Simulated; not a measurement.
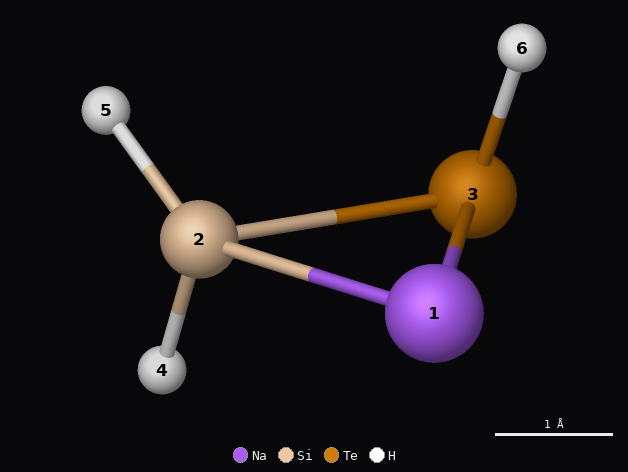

Numbered structure. The geometry was computed by an optimisation with PBE0-D4/def2-TZVP. No frequency run is at hand to confirm it as a minimum.

Give the bond lengths.

| bond | length (Å) |
| --- | --- |
| Na1–Si2 | 2.728 |
| Na1–Te3 | 3.082 |
| Si2–Te3 | 2.654 |
| Si2–H4 | 1.512 |
| Si2–H5 | 1.505 |
| Te3–H6 | 1.666 |

Timing: the PBE0-D4/def2-TZVP relaxation behind this (6 atoms in its input) took 54 s of wall time on 2 threads of Arm Neoverse V2. The host was shared, and the program was a development build.
